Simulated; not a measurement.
# Grüneisen parameters and expansion of Sr2C (hypothetical, Fm-3m)

Aim: how the vibrations of Sr2C (hypothetical) shift with volume, and the expansion that follows. The crystal structure is hypothetical: it was made by swapping elements on a known structure type.

Calculated with an electronic-structure code; DFT PBEsol, scalar-relativistic, plane waves, PAW.

### Step 1. The starting structure

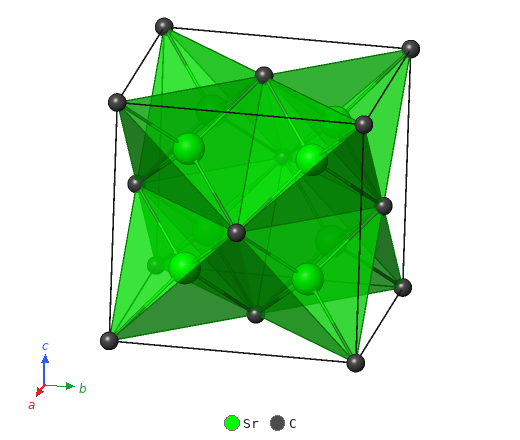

Start, viewed slightly off an axis; strontium green, carbon dark grey. This picture shows the conventional cell, with its axes. Some periodic images of atoms are drawn too.

### Step 2. A first coarse run

A cheap single point shows whether the cell is a metal or an insulator and how far it is from rest; that sets the k-mesh and the occupations of what follows.

Input file input.yaml:

```yaml
crystal:
  lattice:
    - [0.0, 3.62562, 3.62562]
    - [3.62562, 0.0, 3.62562]
    - [3.62562, 3.62562, 0.0]
  atoms:
    - { symbol: Sr, position: [0.25, 0.25, 0.25] }
    - { symbol: Sr, position: [0.75, 0.75, 0.75] }
    - { symbol: C, position: [0.0, 0.0, 0.0] }
kpoints:
  mp_grid: { grid: [4, 4, 4] }
hamiltonian:
  xc: pbesol
scf:
  occupations: { method: gaussian, width: 0.1 }
output:
  forces: true
  stress: true
  eigenvalues: true
```

Run with:

```console
dft run input.yaml --threads 4 --pin off --max-ram 8192MiB --backend cpu --events-out ev --progress --plain --runs-dir out
```

Numbers of over 12 decimals in the logs are rounded to 6 here.

Log:

```text
Engine: dft, x86_64-unknown-linux-gnu
Pseudopotentials: kind: paw
Pseudopotential: Sr, paw, valence charge 10, recommended cutoff 420 eV (normal), Sr.paw
Pseudopotential: C, paw, valence charge 4, recommended cutoff 420 eV (normal), C.paw
Functional definition: PBEsol
  exchange = pbesol_x
  correlation = pbesol_c
Crystal: 3 atoms, lattice volume = 95.318 Å³
Basis set: ecut = 420 eV, 1837 PW (Γ), exchange–correlation on 72×72×72 points (8 copies of the dense FFT grid, shifted against one another)
Bands: 16, of which v1, the nominal top of the filled ones, is band 12 counted from 1 (11 counted from 0)
Symmetry: 48 space group operations
Space group: Fm-3m (ITA 225), of the structure as read, at distance tolerance 4.6e-5 Å
k-points: 8 of 64
Non-local potential: Sr, projectors of the file, l = 0: 3, l = 1: 2, l = 2: 2
Non-local potential: C, projectors of the file, l = 0: 2, l = 1: 2, l = 2: 1
PAW form: soft (Blöchl's): semilocal exchange-correlation on the pseudo side does not see the compensation charge
PAW frozen core: Sr, regenerated for the run's functional, and the local potential with it (the file was generated under x = pbe(κ = 0.804, μ = 0.219515), c = pbe(β = 0.066725))
PAW frozen core: C, regenerated for the run's functional, and the local potential with it (the file was generated under x = pbe(κ = 0.804, μ = 0.219515), c = pbe(β = 0.066725))
PAW one-centre angular grid: Sr, 110 points (default); XC on 64 Gauss nodes
PAW one-centre angular grid: C, 110 points (default); XC on 64 Gauss nodes
Initial density: superposition of atomic densities (neutral atoms: chi_scale 0, normalization atom), corrected by the library's trained network
Initial wavefunctions: pseudopotential atomic-orbital guess
Functional: x = pbesol(κ = 0.804, μ = 0.123457), c = pbesol(β = 0.046)
SCF iter   1: F=—  HF=-7228.843986 eV  |F-HF|=—  |Δ(HF+E_count)|=         —  Δρ=6.36e-3  dr2=7.70e-2  ethr=1.77e-3  ⟨swp⟩=10.1  Hψ=879  notcnv=0
preconditioner: auto → Kerker (q_TF=auto, 2.168 Å⁻¹)  [metal: Δε(μ)=0.045 eV  Ē_g=4.568 eV  σ=0.100 eV  W_gap=0.25  n_scr=14 (ndim 8)  ℏωp=10.8 eV  f_vac=0.000  D(μ)=1.66/eV (n_scr^D=14)]
SCF iter   2: F=—  HF=-7228.836650 eV  |F-HF|=—  |Δ(HF+E_count)|=   7.34e-3  Δρ=2.31e-3  dr2=9.52e-3  ethr=3.21e-4  ⟨swp⟩=1.8  Hψ=208  notcnv=0
preconditioner: auto → none  [insulator: Δε(μ)=0.175 eV  Ē_g=4.653 eV  σ=0.100 eV  W_gap=0.76  n_scr=14 (ndim 8)  ℏωp=10.8 eV  f_vac=0.000  D(μ)=0.97/eV (n_scr^D=0)  ε∞_Penn≈6.3]
SCF iter   3: F=—  HF=-7228.836048 eV  |F-HF|=—  |Δ(HF+E_count)|=   6.03e-4  Δρ=6.92e-4  dr2=4.64e-4  ethr=3.97e-5  ⟨swp⟩=2.0  Hψ=154  notcnv=0
SCF iter   4: F=—  HF=-7228.836294 eV  |F-HF|=—  |Δ(HF+E_count)|=   2.46e-4  Δρ=8.36e-5  dr2=1.03e-5  ethr=1.93e-6  ⟨swp⟩=2.1  Hψ=205  notcnv=0
SCF iter   5: F=—  HF=-7228.836292 eV  |F-HF|=—  |Δ(HF+E_count)|=   1.52e-6  Δρ=2.47e-5  dr2=3.82e-7  ethr=4.29e-8  ⟨swp⟩=2.2  Hψ=177  notcnv=0
SCF iter   6: F=-7228.836293 eV  HF=-7228.836293 eV  |F-HF|=2.31e-9  |Δ(HF+E_count)|=   1.55e-7  Δρ=1.81e-6  dr2=6.07e-9  ethr=4.17e-10  ⟨swp⟩=6.9  Hψ=668  notcnv=0
SCF 1 converged in 6 iterations: F = -7228.836293 eV  dr2 = 6.07e-9
  greatest PAW one-centre occupation: 0.987 electrons in one spin orbital (limit 2), on the Sr atom at site 1 (counted from 0), in its partial waves of l = 0
SCF converged after 6 iterations
Free energy (F): -7228.836293 eV
Harris-Foulkes:  -7228.836293 eV  (|F-HF|=2.31e-9)
Internal energy: -7228.830533 eV  (E = F + TS)
E sigma→0 (E₀):  -7228.833413 eV
Entropy (-TS):   -0.005760 eV (-1.920 meV/atom)
Fermi energy:    6.034117 eV
--- Per-component energies (eV) ---
  E_band       = -228.985176
  E_kinetic    = 563.446266
  E_local      = -1498.421158  (includes V_loc(G=0)·N_el)
  E_nonlocal   = 433.571205
  E_hartree    = 367.996272
  E_xc         = -385.784307
  E_vxc        = -375.456050  (∫ρ·V_xc dr)
  E_paw        = -5382.819566  (= ΣΔE_a)
  E_vpaw       = -88.116341  (= ΣTr[D̂ρ^β])
  E_aug_tail   = 0.000002  (compensation charges beyond the density's cutoff)
  E_ewald      = -1327.109041
  E_core_change = 0.289795  (= ΣΔE_core)
  E_smearing   = -0.005760  (= −TS)
  E_closure    = 0.000000  (closes the sum)
  Σ components = -7228.836293   (vs F -7228.836293, Δ=0.00e0)
--- Forces (eV/Å), atoms counted from 1 ---
  atom   1  Sr    -0.00000000    -0.00000000    -0.00000000
  atom   2  Sr     0.00000000    -0.00000000     0.00000000
  atom   3  C     -0.00000000    -0.00000000    -0.00000000
  max |Σ_I F_I| component: 7.40e-17 eV/Å
--- Stress (GPa, compression-positive) ---
       -6.394533       0.000000       0.000000
       -0.000000      -6.394533      -0.000000
        0.000000       0.000000      -6.394533
  P = ⅓ Tr σ = -6.3945 GPa (-63.945 kbar)
--- Band table (eV; the first three rows and the last of 8) ---
  k-point 0: bands = [... 8 lower, -1.8346, 5.1311, 5.1311, 5.1311, 5.3902, 7.4338, 7.4338, 10.3549]
  k-point 1: bands = [... 8 lower, -1.6690, 4.3496, 5.3714, 5.3714, 7.2006, 7.7720, 7.7720, 9.1092]
  k-point 2: bands = [... 8 lower, -1.5119, 4.4005, 5.6465, 5.6465, 7.9448, 8.2966, 8.4188, 8.4188]
  k-point 7: bands = [... 8 lower, -1.4378, 4.9650, 4.9650, 5.8774, 6.3286, 8.3781, 8.3781, 9.4443]
```

Run time: 0.38 s. Hardware: 4 threads of Intel Xeon Platinum 8375C at 2.90GHz (Ice Lake), shared host; peak memory 0.38 GiB.

This step gave:

* pressure: -6.395 GPa
* volume per atom: 31.77 Å³
* gap on the k-mesh: 0 eV

The start is under -6.4 GPa at this level and looks like a metal on this mesh.

### Step 3. Finding the static equilibrium

Phonons are second derivatives about a minimum, so cell and atoms are relaxed first, inside the symmetry of the start.

input.yaml, the sections that differ from step 2:

```yaml
kpoints:
  mp_grid: { grid: [10, 10, 10] }
output:
  forces: true
  stress: true
  eigenvalues: true
  write_density: true
  write_potential: true
  elf: true
  volumetric_format: npy
relax:
  adjacent_minimum: "off"
  f_tol: 0.005
  max_steps: 80
  cell: { stress_tol: 0.05 }
# crystal, hamiltonian, scf: as in step 2
```

Log:

```text
[...]
Crystal: 3 atoms, lattice volume = 95.318 Å³
Basis set: ecut = 420 eV, 1837 PW (Γ), exchange–correlation on 72×72×72 points (8 copies of the dense FFT grid, shifted against one another)
Bands: 16, of which v1, the nominal top of the filled ones, is band 12 counted from 1 (11 counted from 0)
Symmetry: 48 space group operations
[...]
k-points: 47 of 1000
[...]
SCF iter   1: F=—  HF=-7228.833799 eV  |F-HF|=—  |Δ(HF+E_count)|=         —  Δρ=5.48e-3  dr2=5.10e-2  ethr=1.77e-3  ⟨swp⟩=9.8  Hψ=5177  notcnv=0
[...]
SCF iter   6: F=-7228.828502 eV  HF=-7228.828502 eV  |F-HF|=3.36e-9  |Δ(HF+E_count)|=   1.97e-7  Δρ=2.84e-6  dr2=6.38e-9  ethr=4.17e-10  ⟨swp⟩=11.9  Hψ=6674  notcnv=0
SCF 1 converged in 6 iterations: F = -7228.828502 eV  dr2 = 6.38e-9
[...]
relax step   1: F+E_penalty+E_count = -7228.82850186 eV  Δ(F+E_penalty+E_count) = +0.000e0 eV  max|allowed force component| = 7.401e-17 eV/Å  Δτ_max = 0.0000 Å  P = -6.387 GPa  Ω = 95.318 Å³  (6 SCF iters, dr2 threshold 1.00e-7 eV, accepted)
Crystal: 3 atoms, lattice volume = 82.047 Å³
Basis set: ecut = 420 eV, 1639 PW (Γ), exchange–correlation on 72×72×72 points (8 copies of the dense FFT grid, shifted against one another)
[...]
iter 1 solved again at ethr=9.19e-4 eV; its pass at ethr=3.10e-3 eV (dr2=2.21e-1 eV) is discarded
[...]
SCF iter   9: F=-7229.264766 eV  HF=-7229.264766 eV  |F-HF|=2.05e-10  |Δ(HF+E_count)|=  1.24e-10  Δρ=9.88e-7  dr2=3.67e-10  ethr=5.48e-11  ⟨swp⟩=6.8  Hψ=4579  notcnv=0
SCF 2 converged in 9 iterations: F = -7229.264766 eV  dr2 = 3.67e-10
relax step   2: F+E_penalty+E_count = -7229.26476555 eV  Δ(F+E_penalty+E_count) = -4.363e-1 eV  max|allowed force component| = 1.974e-16 eV/Å  Δτ_max = 0.0000 Å  P = -3.667 GPa  Ω = 82.047 Å³  energy of the carried Pulay correction = +4.698e-3 eV  (9 SCF iters, dr2 threshold 3.00e-7 eV, accepted)
Crystal: 3 atoms, lattice volume = 70.068 Å³
Basis set: ecut = 420 eV, 1363 PW (Γ), exchange–correlation on 72×72×72 points (8 copies of the dense FFT grid, shifted against one another)
[...]
SCF iter   7: F=-7229.377577 eV  HF=-7229.377577 eV  |F-HF|=6.95e-9  |Δ(HF+E_count)|=   2.29e-9  Δρ=2.71e-6  dr2=1.21e-8  ethr=8.68e-10  ⟨swp⟩=7.6  Hψ=5077  notcnv=0
SCF 3 converged in 7 iterations: F = -7229.377577 eV  dr2 = 1.21e-8
relax step   3: F+E_penalty+E_count = -7229.37757699 eV  Δ(F+E_penalty+E_count) = -1.128e-1 eV  max|allowed force component| = 4.873e-16 eV/Å  Δτ_max = 0.0000 Å  P = +1.416 GPa  Ω = 70.068 Å³  energy of the carried Pulay correction = +9.589e-3 eV  (7 SCF iters, dr2 threshold 3.00e-7 eV, accepted)
[...]
relax step   4: F+E_penalty+E_count = -7229.38657918 eV  Δ(F+E_penalty+E_count) = -9.002e-3 eV  max|allowed force component| = 2.930e-16 eV/Å  Δτ_max = 0.0000 Å  P = -0.243 GPa  Ω = 73.038 Å³  energy of the carried Pulay correction = +8.311e-3 eV  (6 SCF iters, dr2 threshold 3.00e-7 eV, accepted)
[...]
relax step   5: F+E_penalty+E_count = -7229.38713379 eV  Δ(F+E_penalty+E_count) = -5.546e-4 eV  max|allowed force component| = 3.840e-16 eV/Å  Δτ_max = 0.0000 Å  P = -0.015 GPa  Ω = 72.588 Å³  energy of the carried Pulay correction = +8.502e-3 eV  (5 SCF iters, dr2 threshold 1.47e-7 eV, accepted)
[...]
relax step   6: F+E_penalty+E_count = -7229.38439015 eV  Δ(F+E_penalty+E_count) = +2.744e-3 eV  max|allowed force component| = 4.163e-16 eV/Å  Δτ_max = 0.0000 Å  P = -0.083 GPa  Ω = 72.588 Å³  stress off target by 8.32e-2 GPa  SCF on the basis re-selected at this cell (its energy is not comparable with the rows above)  (6 SCF iters)
[...]
relax step   7: F+E_penalty+E_count = -7229.38449687 eV  Δ(F+E_penalty+E_count) = -1.067e-4 eV  max|allowed force component| = 2.436e-16 eV/Å  Δτ_max = 0.0000 Å  P = -0.002 GPa  Ω = 72.432 Å³  energy of the carried Pulay correction = +6.531e-5 eV  (5 SCF iters, dr2 threshold 1.73e-8 eV, accepted)
[...]
SCF iter   1: F=—  HF=-7229.384419 eV  |F-HF|=—  |Δ(HF+E_count)|=         —  Δρ=5.14e-6  dr2=5.44e-9  ethr=1.23e-7  ⟨swp⟩=4.6  Hψ=7708  notcnv=0
eigensolver tolerance schedule: the retry pair's looser diagonalisation over-reported the residual by 5425.47 of it (diagonalisation noise at 0.27 of the residual, at the tolerance the schedule requests for it); recorded, not acted on — ethr = c·dr2/N_el stays at c = 1.0e-1
[...]
SCF iter   2: F=—  HF=-7229.384422 eV  |F-HF|=—  |Δ(HF+E_count)|=   2.95e-6  Δρ=2.72e-6  dr2=2.69e-9  ethr=2.26e-11  ⟨swp⟩=3.1  Hψ=1658  notcnv=0
[...]
SCF iter   5: F=-7229.384422 eV  HF=-7229.384422 eV  |F-HF|=1.00e-11  |Δ(HF+E_count)|=  4.55e-12  Δρ=1.14e-7  dr2=9.72e-12  ethr=1.00e-12  ⟨swp⟩=6.1  Hψ=4316  notcnv=0
SCF 8 converged in 5 iterations: F = -7229.384422 eV  dr2 = 9.72e-12
relax step   8: F+E_penalty+E_count = -7229.38442181 eV  Δ(F+E_penalty+E_count) = +7.506e-5 eV  max|allowed force component| = 2.991e-16 eV/Å  Δτ_max = 0.0000 Å  P = -0.003 GPa  Ω = 72.432 Å³  stress off target by 2.81e-3 GPa  SCF on the basis re-selected at this cell (its energy is not comparable with the rows above)  (5 SCF iters)
[...]
SCF converged after 5 iterations
Free energy (F): -7229.384422 eV
[...]
Internal energy: -7229.377225 eV  (E = F + TS)
E sigma→0 (E₀):  -7229.380823 eV
Entropy (-TS):   -0.007197 eV (-2.399 meV/atom)
Fermi energy:    8.629908 eV
[...]
--- Stress (GPa, compression-positive) ---
       -0.002811      -0.000000       0.000000
       -0.000000      -0.002811      -0.000000
        0.000000      -0.000000      -0.002811
  P = ⅓ Tr σ = -0.0028 GPa (-0.028 kbar)
--- Band table (eV; the first three rows and the last of 47) ---
  k-point 0: bands = [... 8 lower, 0.3446, 7.1153, 7.1153, 7.1153, 8.6302, 9.8651, 9.8651, 13.9451]
  k-point 1: bands = [... 8 lower, 0.4072, 6.9165, 7.1859, 7.1859, 9.0988, 9.9580, 9.9580, 13.4887]
  k-point 2: bands = [... 8 lower, 0.5657, 6.7096, 7.3826, 7.3826, 10.0411, 10.2283, 10.2283, 12.6881]
  k-point 46: bands = [... 8 lower, 1.0266, 7.2262, 7.8466, 8.4972, 8.7694, 11.2419, 11.3494, 12.6844]
--- Relaxed structure (6 steps of the walk, 6 accepted, 2 SCFs on fresh bases) ---
  F+E_penalty+E_count = -7229.38442181 eV   max|allowed force component| = 2.991e-16 eV/Å   (the final SCF, on the basis selected at the relaxed cell)
  cell:  # Å, volume = 72.4318 Å³
    - [0, 3.308515, 3.308515]
    - [3.308515, 0, 3.308515]
    - [3.308515, 3.308515, 0]
  atoms:
    - { symbol: Sr, position: [0.250000, 0.250000, 0.25] }
    - { symbol: Sr, position: [0.750000, 0.750000, 0.750000] }
    - { symbol: C, position: [0, 0, 0] }
```

Wall time 6.6 s (4 threads); peak memory 0.49 GiB; 24 s of CPU time.

Relaxation path:

```csv
step,energy less that of the first step (eV),largest force component (eV/Å),pressure (GPa),volume (Å³)
1,0.0000,0.0000,-6.39,95.32
2,-0.4363,0.0000,-3.67,82.05
3,-0.5491,0.0000,1.42,70.07
4,-0.5581,0.0000,-0.24,73.04
5,-0.5586,0.0000,-0.02,72.59
6*,-0.5559,0.0000,-0.08,72.59
7,-0.5560,0.0000,0.00,72.43
8*,-0.5559,0.0000,0.00,72.43
```

Relaxation steps marked * repeat the geometry before them on a plane-wave basis chosen anew for their cell, so energy and pressure can jump there.

The run keeps the 48 symmetry operations that it works with, so distortions that break them were not tested.

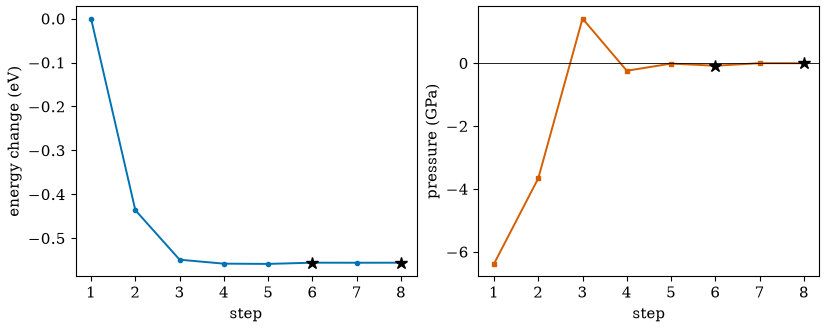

Energy and pressure along the relaxation. Stars mark steps on a basis chosen anew.

| conventional cell, symmetrised | before | after | change |
| --- | --- | --- | --- |
| a (Å) | 7.251 | 6.617 | -8.7 % |
| b (Å) | 7.251 | 6.617 | -8.7 % |
| c (Å) | 7.251 | 6.617 | -8.7 % |
| volume (Å³/atom) | 31.77 | 24.14 | -24.0 % |

The relaxed structure:

```xyz
3
Lattice="0.0000 3.3085 3.3085 3.3085 0.0000 3.3085 3.3085 3.3085 0.0000" Properties=species:S:1:pos:R:3 pbc="T T T"
Sr    1.6543    1.6543    1.6543
Sr    4.9628    4.9628    4.9628
C     0.0000    0.0000    0.0000
```

This step gave:

```yaml
pressure: -0.002811 GPa
volume_per_atom: 24.14 Å³
```

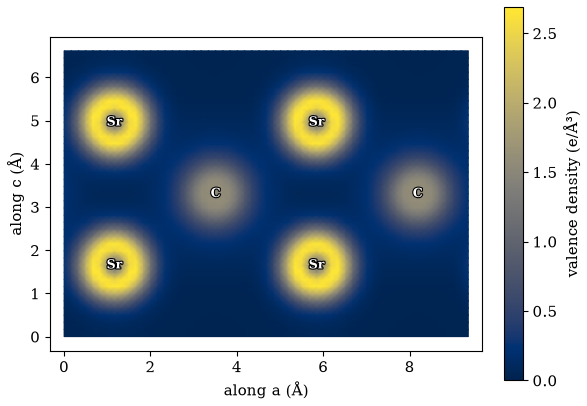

Valence density in the ac plane of a cell with a along [110], b along [-110] and c along [001] of the cube at fractional y = 0.000, with atoms of Sr and C within 0.2 Å of it. It is the smooth field of the valence electrons, not physical close to the nuclei. The map starts off the cell's origin, so that atoms lie inside it.

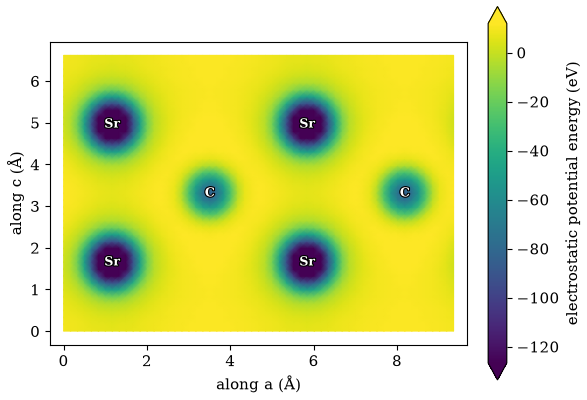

Electrostatic potential energy in the ac plane of a cell with a along [110], b along [-110] and c along [001] of the cube at fractional y = 0.000, with atoms of Sr and C within 0.2 Å of it. With pseudopotentials it is smooth inside the atoms' cores, unlike the true potential. The map starts off the cell's origin, so that atoms lie inside it.

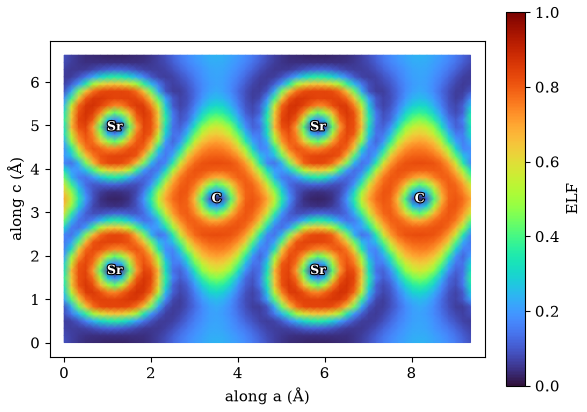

ELF in the ac plane of a cell with a along [110], b along [-110] and c along [001] of the cube at fractional y = 0.000, with atoms of Sr and C within 0.2 Å of it. It is the smooth field of the valence electrons, not physical close to the nuclei. The map starts off the cell's origin, so that atoms lie inside it.

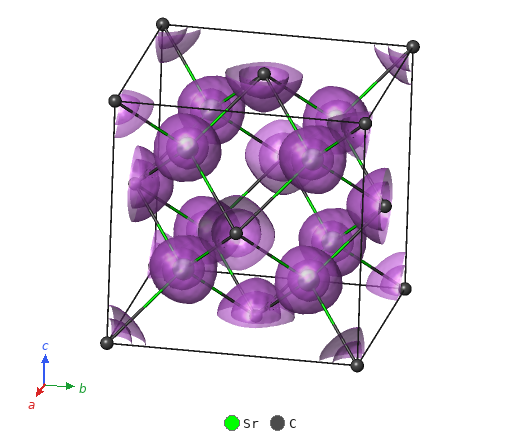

Surface of ELF = 0.79.

The relaxation ends with a pressure of 0.00 GPa.

### Step 4. A second relaxation

The relaxation is run once more from where the first one ended, as the script does after a large change of volume or of the gap, with mesh and occupations reviewed.

input.yaml, the sections that differ from step 3:

```yaml
crystal:
  lattice:
    - [0.0, 3.3085153963, 3.3085153963]
    - [3.3085153963, 0.0, 3.3085153963]
    - [3.3085153963, 3.3085153963, 0.0]
  atoms:
    - { symbol: Sr, position: [0.25, 0.25, 0.25] }
    - { symbol: Sr, position: [0.75, 0.75, 0.75] }
    - { symbol: C, position: [0.0, 0.0, 0.0] }
kpoints:
  mp_grid: { grid: [12, 12, 12] }
output:
  forces: true
  stress: true
  eigenvalues: true
# hamiltonian, scf, relax: as in step 3
```

Log:

```text
[...]
Crystal: 3 atoms, lattice volume = 72.432 Å³
Basis set: ecut = 420 eV, 1411 PW (Γ), exchange–correlation on 64×64×64 points (8 copies of the dense FFT grid, shifted against one another)
Bands: 16, of which v1, the nominal top of the filled ones, is band 12 counted from 1 (11 counted from 0)
Symmetry: 48 space group operations
[...]
k-points: 72 of 1728
[...]
--- Relaxed structure (1 steps of the walk, 1 accepted, 1 SCFs on fresh bases) ---
[...]
cell:  # Å, volume = 72.4318 Å³
    - [0.0, 3.3085153963, 3.3085153963]
    - [3.3085153963, 0.0, 3.3085153963]
    - [3.3085153963, 3.3085153963, 0.0]
  atoms:
    - { symbol: Sr, position: [0.25, 0.25, 0.25] }
    - { symbol: Sr, position: [0.75, 0.75, 0.75] }
    - { symbol: C, position: [0.0, 0.0, 0.0] }
[key lines of the parts left out:]
SCF converged after 5 iterations
Free energy (F): -7229.384568 eV
Fermi energy:    8.630657 eV
P = ⅓ Tr σ = -0.0083 GPa (-0.083 kbar)
```

Run time: 2.2 s. Hardware: 4 threads; peak memory 0.47 GiB; 7.6 s of CPU time.

Little changed from the start: no atom moved by 0.005 Å and no cell edge by 0.1 %.

This step gave:

```yaml
pressure: -0.008280 GPa
```

### Step 5. Tight relaxation

The relaxation is repeated with tighter thresholds on force and stress, since phonons are sensitive to what is left; a change of mesh or smearing in the input moves the cell too.

input.yaml, the sections that differ from step 4:

```yaml
scf:
  occupations: { method: methfessel_paxton, width: 0.15 }
relax:
  adjacent_minimum: "off"
  f_tol: 0.001
  max_steps: 60
  cell: { stress_tol: 0.01 }
# crystal, kpoints, hamiltonian, output: as in step 4
```

Log:

```text
[...]
Crystal: 3 atoms, lattice volume = 72.432 Å³
Basis set: ecut = 420 eV, 1411 PW (Γ), exchange–correlation on 64×64×64 points (8 copies of the dense FFT grid, shifted against one another)
Bands: 16, of which v1, the nominal top of the filled ones, is band 12 counted from 1 (11 counted from 0)
Symmetry: 48 space group operations
[...]
k-points: 72 of 1728
[...]
k-point 71: bands = [... 8 lower, 1.0440, 7.5441, 7.5441, 8.5026, 8.7931, 11.3686, 11.3686, 12.6294]
--- Relaxed structure (3 steps of the walk, 3 accepted, 1 SCFs on fresh bases) ---
[...]
cell:  # Å, volume = 72.3716 Å³
    - [0, 3.307598, 3.307598]
    - [3.307598, 0, 3.307598]
    - [3.307598, 3.307598, 0]
  atoms:
    - { symbol: Sr, position: [0.25, 0.25, 0.25] }
    - { symbol: Sr, position: [0.75, 0.75, 0.75] }
    - { symbol: C, position: [0, 0, 0] }
[key lines of the parts left out:]
SCF converged after 6 iterations
Free energy (F): -7229.379987 eV
Fermi energy:    8.635558 eV
P = ⅓ Tr σ = -0.0005 GPa (-0.005 kbar)
```

Run time: 4 s. Hardware: 4 threads; peak memory 0.48 GiB; 14 s of CPU time.

Little changed from the start: no atom moved by 0.005 Å and no cell edge by 0.1 %.

Numbers from this step:

```yaml
pressure: -5.18e-4 GPa
volume_per_atom: 24.12 Å³
```

The residual pressure is -5.2e-4 GPa, small enough for phonons.

[end of part 1 of 3]

[Logs are printed without paths, hosts, clocks, repeated set-up lines and the standing remarks that a program may print on its own settings, such as how far it seeks lower states.]

[Hosts, paths, dates, database ids (printed as entryN), source tags and the programs' standing remarks are cut or masked in the printed files.]

[A step with changed settings may run another functional than the one named; its input shows which.]

[Pressures of single members of a volume series are the stress at the run's cutoff; with an incomplete basis they can lie off −dE/dV of the same runs, and they are not shown converged.]
